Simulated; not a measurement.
# TaN/AlN/RuAl: conductance against the thickness of the layer, part 6 of 7

Wanted: T(E), the conductance and its decay constant for TaN/AlN/RuAl. The lower electrode is TaN rock salt(001), the upper one RuAl B2(001); the barrier is AlN zinc blende(001) (N and Al faces). In the first transport cell, after relaxation, the nearest pair of electrode and barrier is Ta–N at 2.21 Å, at a slant, at the lower face and Al–Al at 2.85 Å, at a slant, at the upper one. All share a net of side 3.118 Å, which strains the lower electrode by -0.2 %, the upper one by +3.9 % and the barrier by +0.2 %, against typed lattice constants near PBE's. The first steps treat the bulk electrodes alone.

PBE DFT, plane waves, PAW files (the session's first sound run).

So far, transmission at the Fermi level (a spin, zone mean): step 5 (the open system: T(E)) 5.0e-4; step 6 (conductance, atomic planes in the barrier 4, gap between the electrodes 7.05 Å) 0.0204; step 7 (conductance, atomic planes in the barrier 6, gap between the electrodes 9.25 Å) 0.00884; step 8 (conductance, 47 atoms) 0.00159.

**10. Conductance, 51 atoms**

Level of this step: PBE DFT, plane waves, PAW files; ballistic transmission by layer matching between semi-infinite leads.

System of this step: TaN/AlN/RuAl. The cell holds 51 atoms: 18 N, 12 Ta, 14 Al and 7 Ru. Its edges and angles: a = 3.118 Å, b = 3.118 Å, c = 74.299 Å, α = 90.0°, β = 90.0°, γ = 90.0°. Regions: left electrode, 24 atoms (12 N and 12 Ta); barrier, 12 atoms (6 N and 6 Al); right electrode, 15 atoms (8 Al and 7 Ru). Vacuum lies along c.

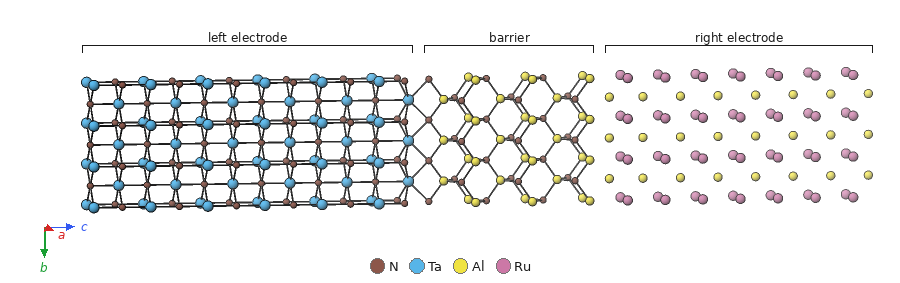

The cell of this step (nitrogen brown, tantalum blue, aluminium yellow, ruthenium pink). 1×3×1 cells are drawn. Some periodic images of atoms are drawn too.

Barrier layers are added or taken out in the middle, and the relaxed faces stay.

input.yaml

```yaml
crystal:
  lattice:
    - [3.118, 0.0, 0.0]
    - [0.0, 3.118, 0.0]
    - [0.0, 0.0, 74.2990839179]
  atoms:
    - { symbol: "N", position: [0.5, 0.5, 0.094213813] }
    - { symbol: Ta, position: [0.0, 0.0, 0.094213813] }
    - { symbol: "N", position: [0.0, 0.0, 0.1239704077] }
    - { symbol: Ta, position: [0.5, 0.5, 0.1239704077] }
    - { symbol: "N", position: [0.5, 0.5, 0.1537270025] }
    - { symbol: Ta, position: [0.0, 0.0, 0.1537270025] }
    - { symbol: "N", position: [0.0, 0.0, 0.1834835972] }
    - { symbol: Ta, position: [0.5, 0.5, 0.1834835972] }
    - { symbol: "N", position: [0.5, 0.5, 0.2132401919] }
    - { symbol: Ta, position: [0.0, 0.0, 0.2132401919] }
    - { symbol: "N", position: [0.0, 0.0, 0.2429967866] }
    - { symbol: Ta, position: [0.5, 0.5, 0.2429967866] }
    - { symbol: "N", position: [0.5, 0.5, 0.2727533814] }
    - { symbol: Ta, position: [0.0, 0.0, 0.2727533814] }
    - { symbol: "N", position: [0.0, 0.0, 0.3025099761] }
    - { symbol: Ta, position: [0.5, 0.5, 0.3025099761] }
    - { symbol: "N", position: [0.5, 0.5, 0.3322665708] }
    - { symbol: Ta, position: [0.0, 0.0, 0.3322665708] }
    - { symbol: "N", position: [0.0, 0.0, 0.3620231655] }
    - { symbol: Ta, position: [0.5, 0.5, 0.3620231655] }
    - { symbol: "N", position: [0.5, 0.5, 0.3917797602] }
    - { symbol: Ta, position: [0.0, 0.0, 0.3917797602] }
    - { symbol: "N", position: [0.0, 0.0, 0.418334689] }
    - { symbol: Ta, position: [0.5, 0.5, 0.4261960624] }
    - { symbol: "N", position: [0.5, 0.0, 0.4473017928] }
    - { symbol: Al, position: [0.5, 0.5, 0.4628968476] }
    - { symbol: "N", position: [0.0, 0.5, 0.4777768444] }
    - { symbol: Al, position: [0.0, 0.0, 0.4924540144] }
    - { symbol: "N", position: [0.5, 0.0, 0.5073501829] }
    - { symbol: Al, position: [0.5, 0.5, 0.5220660781] }
    - { symbol: "N", position: [0.0, 0.5, 0.5369622467] }
    - { symbol: Al, position: [0.0, 0.0, 0.5516781419] }
    - { symbol: "N", position: [0.5, 0.0, 0.5665743104] }
    - { symbol: Al, position: [0.5, 0.5, 0.5812902057] }
    - { symbol: "N", position: [0.0, 0.5, 0.5960539566] }
    - { symbol: Al, position: [0.0, 0.0, 0.6114285664] }
    - { symbol: Al, position: [0.5, 0.5, 0.6356423892] }
    - { symbol: Ru, position: [0.0, 0.0, 0.6510639152] }
    - { symbol: Al, position: [0.5, 0.5, 0.6706579361] }
    - { symbol: Ru, position: [0.0, 0.0, 0.690251957] }
    - { symbol: Al, position: [0.5, 0.5, 0.7098459779] }
    - { symbol: Ru, position: [0.0, 0.0, 0.7294399988] }
    - { symbol: Al, position: [0.5, 0.5, 0.7490340197] }
    - { symbol: Ru, position: [0.0, 0.0, 0.7686280406] }
    - { symbol: Al, position: [0.5, 0.5, 0.7882220616] }
    - { symbol: Ru, position: [0.0, 0.0, 0.8078160825] }
    - { symbol: Al, position: [0.5, 0.5, 0.8274101034] }
    - { symbol: Ru, position: [0.0, 0.0, 0.8470041243] }
    - { symbol: Al, position: [0.5, 0.5, 0.8665981452] }
    - { symbol: Ru, position: [0.0, 0.0, 0.8861921661] }
    - { symbol: Al, position: [0.5, 0.5, 0.905786187] }
kpoints:
  mp_grid: { grid: [10, 10, 1] }
scf:
  occupations: { method: fermi_dirac, width: 0.1 }
  max_iter: 150
hamiltonian:
  xc: pbe
output:
  transmission:
    kmesh: [26, 26]
    e_range: [-0.26, 0.27]
    de: 0.0375
    leads: [[10, 12], [43, 45]]
```

The run is started by

```
$ dft run input.yaml --threads 4 --pin off --max-ram 12288MiB --backend cpu --events-out ev --progress --plain --runs-dir out
```

Numbers of over 12 decimals in the logs are rounded to 6 here.

The program printed:

```text
Engine: dft, aarch64-unknown-linux-gnu
Pseudopotentials: kind: paw
Pseudopotential: N, paw, valence charge 5, recommended cutoff 420 eV (normal), N.paw
Pseudopotential: Ta, paw, valence charge 13, recommended cutoff 420 eV (normal), Ta.paw
Pseudopotential: Al, paw, valence charge 3, recommended cutoff 420 eV (normal), Al.paw
Pseudopotential: Ru, paw, valence charge 16, recommended cutoff 420 eV (normal), Ru.paw
Functional definition: PBE
  parameter kappa = 0.804
  parameter beta = 0.066725
  exchange = pbe_x(kappa = kappa, mu = beta*pi^2/3)
  correlation = pbe_c(beta = beta)
Crystal: 51 atoms, lattice volume = 722.330 Å³
Basis set: ecut = 420 eV, 14225 PW (Γ)
Bands: 251, of which v1, the nominal top of the filled ones, is band 200 counted from 1 (199 counted from 0)
Symmetry: 4 space group operations
Space group: Pmm2 (ITA 25), of the structure as read, at distance tolerance 9.0e-5 Å
k-points: 36 of 100
Non-local potential: N, projectors of the file, l = 0: 2, l = 1: 2, l = 2: 1
Non-local potential: Ta, projectors of the file, l = 0: 3, l = 1: 2, l = 2: 2, l = 3: 1
Non-local potential: Al, projectors of the file, l = 0: 2, l = 1: 2, l = 2: 1
Non-local potential: Ru, projectors of the file, l = 0: 3, l = 1: 2, l = 2: 2, l = 3: 1
PAW form: soft (Blöchl's): semilocal exchange-correlation on the pseudo side does not see the compensation charge
PAW one-centre angular grid: N, 110 points (default); XC on 64 Gauss nodes
PAW one-centre angular grid: Ta, 590 points (default); XC on 64 Gauss nodes
PAW one-centre angular grid: Al, 110 points (default); XC on 64 Gauss nodes
PAW one-centre angular grid: Ru, 590 points (default); XC on 64 Gauss nodes
Initial density: superposition of atomic densities (neutral atoms: chi_scale 0, normalization atom), corrected by the library's trained network
Initial wavefunctions: pseudopotential atomic-orbital guess
Functional: x = pbe(κ = 0.804, μ = 0.219515), c = pbe(β = 0.066725)
SCF iter   1: F=—  HF=-174815.727066 eV  |F-HF|=—  |Δ(HF+E_count)|=         —  Δρ=6.30e-3  dr2=2.01e1  ethr=1.77e-3  ⟨swp⟩=8.8  Hψ=42771  notcnv=0  defer=108
preconditioner: auto → LDOS  [metal: Δε(μ)=0.004 eV  Ē_g=8.221 eV  σ=0.100 eV  W_gap=0.01  n_scr=190 (ndim 8)  ℏωp=21.8 eV  f_vac=0.145  D(μ)=22.17/eV (n_scr^D=170)  β→1.0]
SCF iter   2: F=—  HF=-174815.658351 eV  |F-HF|=—  |Δ(HF+E_count)|=   6.87e-2  Δρ=2.60e-3  dr2=6.20e-1  ethr=1.77e-3  ⟨swp⟩=3.0  Hψ=12451  notcnv=0  defer=158
SCF iter   3: F=—  HF=-174815.647089 eV  |F-HF|=—  |Δ(HF+E_count)|=   1.13e-2  Δρ=2.11e-3  dr2=1.78e-1  ethr=1.55e-4  ⟨swp⟩=3.1  Hψ=20603  notcnv=0  defer=158
SCF iter   4: F=—  HF=-174815.628844 eV  |F-HF|=—  |Δ(HF+E_count)|=   1.82e-2  Δρ=1.13e-3  dr2=4.75e-2  ethr=4.46e-5  ⟨swp⟩=2.9  Hψ=16462  notcnv=0  defer=148
SCF iter   5: F=—  HF=-174815.624962 eV  |F-HF|=—  |Δ(HF+E_count)|=   3.88e-3  Δρ=2.66e-4  dr2=9.46e-3  ethr=1.19e-5  ⟨swp⟩=2.2  Hψ=13362  notcnv=0  defer=140
SCF iter   6: F=—  HF=-174815.624680 eV  |F-HF|=—  |Δ(HF+E_count)|=   2.81e-4  Δρ=1.07e-4  dr2=1.11e-3  ethr=2.37e-6  ⟨swp⟩=2.4  Hψ=11848  notcnv=0  defer=140
SCF iter   7: F=—  HF=-174815.624669 eV  |F-HF|=—  |Δ(HF+E_count)|=   1.19e-5  Δρ=4.42e-5  dr2=9.24e-5  ethr=2.78e-7  ⟨swp⟩=2.2  Hψ=11955  notcnv=0  defer=140
SCF iter   8: F=—  HF=-174815.624419 eV  |F-HF|=—  |Δ(HF+E_count)|=   2.49e-4  Δρ=1.99e-5  dr2=1.13e-5  ethr=2.31e-8  ⟨swp⟩=2.5  Hψ=12852  notcnv=0  defer=137
SCF iter   9: F=—  HF=-174815.624420 eV  |F-HF|=—  |Δ(HF+E_count)|=   7.95e-7  Δρ=9.51e-6  dr2=2.98e-6  ethr=2.83e-9  ⟨swp⟩=2.8  Hψ=13243  notcnv=0  defer=137
SCF iter  10: F=—  HF=-174815.624420 eV  |F-HF|=—  |Δ(HF+E_count)|=   2.94e-7  Δρ=4.25e-6  dr2=8.46e-7  ethr=7.46e-10  ⟨swp⟩=2.3  Hψ=12796  notcnv=0  defer=137
SCF iter  11: F=—  HF=-174815.624420 eV  |F-HF|=—  |Δ(HF+E_count)|=   2.45e-8  Δρ=2.12e-6  dr2=3.52e-7  ethr=2.12e-10  ⟨swp⟩=2.2  Hψ=12590  notcnv=0  defer=138
SCF iter  12: F=-174815.624420 eV  HF=-174815.624420 eV  |F-HF|=5.70e-8  |Δ(HF+E_count)|=   1.82e-8  Δρ=1.37e-6  dr2=6.95e-8  ethr=2.50e-11  ⟨swp⟩=14.4  Hψ=30235  notcnv=0
SCF 1 converged in 12 iterations: F = -174815.624420 eV  dr2 = 6.95e-8
[...]
transmission: 1314 of 13132 steps passed
transmission: 2627 of 13132 steps passed
WARN: the run was ended behind the SCF: a stop after 3149 completed steps of the transmission. The result of record stands; what else was asked for is given out only as far as it was finished by then, or is formed of that. The run will not end as completed
SCF converged after 12 iterations
Free energy (F): -174815.624420 eV
Harris-Foulkes:  -174815.624420 eV  (|F-HF|=5.70e-8)
Internal energy: -174814.882627 eV  (E = F + TS)
E sigma→0 (E₀):  -174815.253524 eV
Entropy (-TS):   -0.741794 eV (-14.545 meV/atom)
Fermi energy:    13.045870 eV
--- Per-component energies (eV) ---
  E_band       = -3323.251356
  E_kinetic    = 10743.463590
  E_local      = -536689.439965  (includes V_loc(G=0)·N_el)
  E_nonlocal   = 3539.555507
  E_hartree    = 264169.281438
  E_xc         = -5618.710698
  E_vxc        = -5938.058722  (∫ρ·V_xc dr)
  E_paw        = -133828.895567  (= ΣΔE_a)
  E_vpaw       = -3317.307818  (= ΣTr[D̂ρ^β])
  E_aug_tail   = 0.001389  (compensation charges beyond the density's cutoff)
  E_ewald      = 222869.861678
  E_smearing   = -0.741794  (= −TS)
  E_closure    = -0.000000  (closes the sum)
  Σ components = -174815.624420   (vs F -174815.624420, Δ=0.00e0)
--- Band table (eV; the first three rows and the last of 36) ---
  k-point 0: bands = [... 196 lower, 12.3774, 12.4771, 12.4772, 12.5745, 12.8203, 12.8217, 12.8501, 12.8590, ... 47 higher]
  k-point 1: bands = [... 196 lower, 12.3759, 12.3923, 12.3995, 12.6347, 12.6423, 12.6725, 12.7222, 12.7911, ... 47 higher]
  k-point 2: bands = [... 196 lower, 12.2317, 12.2373, 12.2797, 12.3695, 12.4677, 12.4726, 12.5596, 12.5644, ... 47 higher]
  k-point 35: bands = [... 196 lower, 13.6157, 13.7502, 13.7582, 13.9525, 14.0371, 14.0624, 14.1258, 14.1309, ... 47 higher]
Error: SIGTERM received: cancelled by the caller after 3149 completed steps of the transmission, in an analysis behind the self-consistent cycle: that cycle's result was reported, and what else the deck asks for behind it is given out only as far as it was finished by then, or is formed of that: a resume of the run directory makes the rest
```

Wall time 10 min (4 threads of Arm Neoverse V2, shared host); peak memory 6.5 GiB.

The run was cut off at the time limit after its SCF cycle had converged; no result of it is taken.

The program's message: “Error: SIGTERM received: cancelled by the caller after 3149 completed steps of the transmission, in an analysis behind the self-consistent cycle: that cycle's result was reported, and what else the de …”

**11. Conductance on a fine mesh, 53 atoms**

System of this step: TaN/AlN/RuAl. The cell holds 53 atoms: 19 N, 12 Ta, 15 Al and 7 Ru. Cell: a = 3.118 Å, b = 3.118 Å, c = 76.499 Å, α = 90.0°, β = 90.0°, γ = 90.0°. Regions: left electrode, 24 atoms (12 N and 12 Ta); barrier, 14 atoms (7 N and 7 Al); right electrode, 15 atoms (8 Al and 7 Ru). Vacuum lies along c.

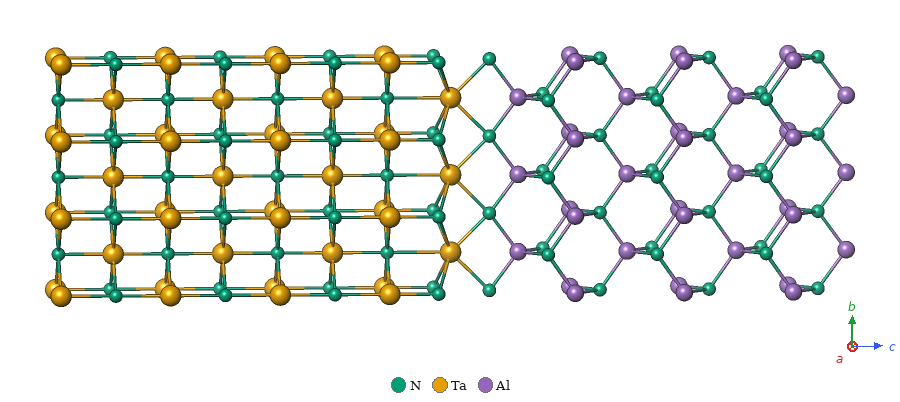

The cell of this step (nitrogen teal, tantalum orange, aluminium purple, ruthenium red). Drawn is a stretch of 32 Å of the 62 Å that the atoms span along c, seen along the normal of the bc plane, with neighbouring cells across it.

Barrier layers are added or taken out in the middle, and the relaxed faces stay.

input.yaml

```yaml
crystal:
  lattice:
    - [3.118, 0.0, 0.0]
    - [0.0, 3.118, 0.0]
    - [0.0, 0.0, 76.4992331287]
  atoms:
    - { symbol: "N", position: [0.5, 0.5, 0.0915041853] }
    - { symbol: Ta, position: [0.0, 0.0, 0.0915041853] }
    - { symbol: "N", position: [0.0, 0.0, 0.1204049681] }
    - { symbol: Ta, position: [0.5, 0.5, 0.1204049681] }
    - { symbol: "N", position: [0.5, 0.5, 0.149305751] }
    - { symbol: Ta, position: [0.0, 0.0, 0.149305751] }
    - { symbol: "N", position: [0.0, 0.0, 0.1782065339] }
    - { symbol: Ta, position: [0.5, 0.5, 0.1782065339] }
    - { symbol: "N", position: [0.5, 0.5, 0.2071073168] }
    - { symbol: Ta, position: [0.0, 0.0, 0.2071073168] }
    - { symbol: "N", position: [0.0, 0.0, 0.2360080997] }
    - { symbol: Ta, position: [0.5, 0.5, 0.2360080997] }
    - { symbol: "N", position: [0.5, 0.5, 0.2649088826] }
    - { symbol: Ta, position: [0.0, 0.0, 0.2649088826] }
    - { symbol: "N", position: [0.0, 0.0, 0.2938096655] }
    - { symbol: Ta, position: [0.5, 0.5, 0.2938096655] }
    - { symbol: "N", position: [0.5, 0.5, 0.3227104484] }
    - { symbol: Ta, position: [0.0, 0.0, 0.3227104484] }
    - { symbol: "N", position: [0.0, 0.0, 0.3516112313] }
    - { symbol: Ta, position: [0.5, 0.5, 0.3516112313] }
    - { symbol: "N", position: [0.5, 0.5, 0.3805120142] }
    - { symbol: Ta, position: [0.0, 0.0, 0.3805120142] }
    - { symbol: "N", position: [0.0, 0.0, 0.4063032124] }
    - { symbol: Ta, position: [0.5, 0.5, 0.4139384895] }
    - { symbol: "N", position: [0.5, 0.0, 0.4344372104] }
    - { symbol: Al, position: [0.5, 0.5, 0.4495837451] }
    - { symbol: "N", position: [0.0, 0.5, 0.4640357871] }
    - { symbol: Al, position: [0.0, 0.0, 0.4782908356] }
    - { symbol: "N", position: [0.5, 0.0, 0.4927585843] }
    - { symbol: Al, position: [0.5, 0.5, 0.5070512444] }
    - { symbol: "N", position: [0.0, 0.5, 0.521518993] }
    - { symbol: Al, position: [0.0, 0.0, 0.5358116531] }
    - { symbol: "N", position: [0.5, 0.0, 0.5502794017] }
    - { symbol: Al, position: [0.5, 0.5, 0.5645720618] }
    - { symbol: "N", position: [0.0, 0.5, 0.5790398104] }
    - { symbol: Al, position: [0.0, 0.0, 0.5933324705] }
    - { symbol: "N", position: [0.5, 0.0, 0.6076716099] }
    - { symbol: Al, position: [0.5, 0.5, 0.6226040396] }
    - { symbol: Al, position: [0.0, 0.0, 0.646121463] }
    - { symbol: Ru, position: [0.5, 0.5, 0.6610994596] }
    - { symbol: Al, position: [0.0, 0.0, 0.6801299485] }
    - { symbol: Ru, position: [0.5, 0.5, 0.6991604373] }
    - { symbol: Al, position: [0.0, 0.0, 0.7181909262] }
    - { symbol: Ru, position: [0.5, 0.5, 0.7372214151] }
    - { symbol: Al, position: [0.0, 0.0, 0.7562519039] }
    - { symbol: Ru, position: [0.5, 0.5, 0.7752823928] }
    - { symbol: Al, position: [0.0, 0.0, 0.7943128816] }
    - { symbol: Ru, position: [0.5, 0.5, 0.8133433705] }
    - { symbol: Al, position: [0.0, 0.0, 0.8323738593] }
    - { symbol: Ru, position: [0.5, 0.5, 0.8514043482] }
    - { symbol: Al, position: [0.0, 0.0, 0.870434837] }
    - { symbol: Ru, position: [0.5, 0.5, 0.8894653259] }
    - { symbol: Al, position: [0.0, 0.0, 0.9084958147] }
kpoints:
  mp_grid: { grid: [10, 10, 1] }
scf:
  occupations: { method: fermi_dirac, width: 0.1 }
  max_iter: 150
hamiltonian:
  xc: pbe
output:
  transmission:
    kmesh: [26, 26]
    e_range: [-0.26, 0.27]
    de: 0.0375
    leads: [[10, 12], [45, 47]]
```

The program printed:

```text
Engine: dft, aarch64-unknown-linux-gnu
Pseudopotentials: kind: paw
Pseudopotential: N, paw, valence charge 5, recommended cutoff 420 eV (normal), N.paw
Pseudopotential: Ta, paw, valence charge 13, recommended cutoff 420 eV (normal), Ta.paw
Pseudopotential: Al, paw, valence charge 3, recommended cutoff 420 eV (normal), Al.paw
Pseudopotential: Ru, paw, valence charge 16, recommended cutoff 420 eV (normal), Ru.paw
Functional definition: PBE
  parameter kappa = 0.804
  parameter beta = 0.066725
  exchange = pbe_x(kappa = kappa, mu = beta*pi^2/3)
  correlation = pbe_c(beta = beta)
Crystal: 53 atoms, lattice volume = 743.720 Å³
Basis set: ecut = 420 eV, 14671 PW (Γ)
Bands: 257, of which v1, the nominal top of the filled ones, is band 204 counted from 1 (203 counted from 0)
Symmetry: 4 space group operations
Space group: Pmm2 (ITA 25), of the structure as read, at distance tolerance 9.1e-5 Å
k-points: 36 of 100
Non-local potential: N, projectors of the file, l = 0: 2, l = 1: 2, l = 2: 1
Non-local potential: Ta, projectors of the file, l = 0: 3, l = 1: 2, l = 2: 2, l = 3: 1
Non-local potential: Al, projectors of the file, l = 0: 2, l = 1: 2, l = 2: 1
Non-local potential: Ru, projectors of the file, l = 0: 3, l = 1: 2, l = 2: 2, l = 3: 1
PAW form: soft (Blöchl's): semilocal exchange-correlation on the pseudo side does not see the compensation charge
PAW one-centre angular grid: N, 110 points (default); XC on 64 Gauss nodes
PAW one-centre angular grid: Ta, 590 points (default); XC on 64 Gauss nodes
PAW one-centre angular grid: Al, 110 points (default); XC on 64 Gauss nodes
PAW one-centre angular grid: Ru, 590 points (default); XC on 64 Gauss nodes
Initial density: superposition of atomic densities (neutral atoms: chi_scale 0, normalization atom), corrected by the library's trained network
Initial wavefunctions: pseudopotential atomic-orbital guess
Functional: x = pbe(κ = 0.804, μ = 0.219515), c = pbe(β = 0.066725)
SCF iter   1: F=—  HF=-175739.939163 eV  |F-HF|=—  |Δ(HF+E_count)|=         —  Δρ=6.29e-3  dr2=2.34e1  ethr=1.77e-3  ⟨swp⟩=8.8  Hψ=43318  notcnv=0  defer=152
preconditioner: auto → LDOS  [metal: Δε(μ)=0.003 eV  Ē_g=8.316 eV  σ=0.100 eV  W_gap=0.01  n_scr=200 (ndim 8)  ℏωp=21.8 eV  f_vac=0.141  D(μ)=22.20/eV (n_scr^D=172)  β→1.0]
SCF iter   2: F=—  HF=-175739.883261 eV  |F-HF|=—  |Δ(HF+E_count)|=   5.59e-2  Δρ=2.71e-3  dr2=6.97e-1  ethr=1.77e-3  ⟨swp⟩=3.2  Hψ=13771  notcnv=0  defer=200
SCF iter   3: F=—  HF=-175739.849338 eV  |F-HF|=—  |Δ(HF+E_count)|=   3.39e-2  Δρ=1.69e-3  dr2=2.00e-1  ethr=1.71e-4  ⟨swp⟩=3.0  Hψ=20854  notcnv=0  defer=199
SCF iter   4: F=—  HF=-175739.837617 eV  |F-HF|=—  |Δ(HF+E_count)|=   1.17e-2  Δρ=9.27e-4  dr2=5.23e-2  ethr=4.91e-5  ⟨swp⟩=2.4  Hψ=16484  notcnv=0  defer=198
SCF iter   5: F=—  HF=-175739.834299 eV  |F-HF|=—  |Δ(HF+E_count)|=   3.32e-3  Δρ=2.84e-4  dr2=1.27e-2  ethr=1.28e-5  ⟨swp⟩=2.0  Hψ=12106  notcnv=0  defer=198
SCF iter   6: F=—  HF=-175739.834064 eV  |F-HF|=—  |Δ(HF+E_count)|=   2.34e-4  Δρ=1.14e-4  dr2=1.70e-3  ethr=3.11e-6  ⟨swp⟩=2.1  Hψ=11391  notcnv=0  defer=198
SCF iter   7: F=—  HF=-175739.834079 eV  |F-HF|=—  |Δ(HF+E_count)|=   1.50e-5  Δρ=4.67e-5  dr2=1.37e-4  ethr=4.17e-7  ⟨swp⟩=2.1  Hψ=11182  notcnv=0  defer=198
SCF iter   8: F=—  HF=-175739.834081 eV  |F-HF|=—  |Δ(HF+E_count)|=   2.42e-6  Δρ=1.97e-5  dr2=1.41e-5  ethr=3.36e-8  ⟨swp⟩=2.1  Hψ=12197  notcnv=0  defer=198
SCF iter   9: F=—  HF=-175739.835114 eV  |F-HF|=—  |Δ(HF+E_count)|=   1.03e-3  Δρ=9.26e-6  dr2=3.19e-6  ethr=3.45e-9  ⟨swp⟩=2.2  Hψ=13111  notcnv=0  defer=199
SCF iter  10: F=—  HF=-175739.835115 eV  |F-HF|=—  |Δ(HF+E_count)|=   3.35e-7  Δρ=4.18e-6  dr2=7.54e-7  ethr=7.81e-10  ⟨swp⟩=2.2  Hψ=12727  notcnv=0  defer=198
SCF iter  11: F=—  HF=-175739.835115 eV  |F-HF|=—  |Δ(HF+E_count)|=   3.14e-8  Δρ=2.80e-6  dr2=3.60e-7  ethr=1.85e-10  ⟨swp⟩=2.7  Hψ=13238  notcnv=0  defer=198
SCF iter  12: F=—  HF=-175739.835115 eV  |F-HF|=—  |Δ(HF+E_count)|=   2.35e-8  Δρ=2.81e-6  dr2=1.89e-7  ethr=8.82e-11  ⟨swp⟩=2.7  Hψ=13036  notcnv=0  defer=197
```

Wall time 6.4 min (4 threads); peak memory 6.7 GiB.

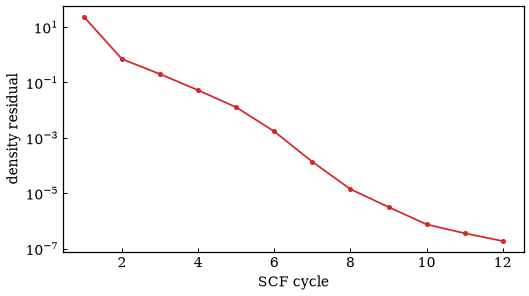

Residual by cycle in this run.

The run was cut off at its time limit.

After 12 cycles the residual stands at 1.9e-7.

[end of part 6 of 7]

[Logs are printed without paths, hosts, clocks, repeated set-up lines and the standing remarks that a program may print on its own settings, such as how far it seeks lower states.]

[Hosts, paths, dates, database ids (printed as entryN), source tags and the programs' standing remarks are cut or masked in the printed files.]
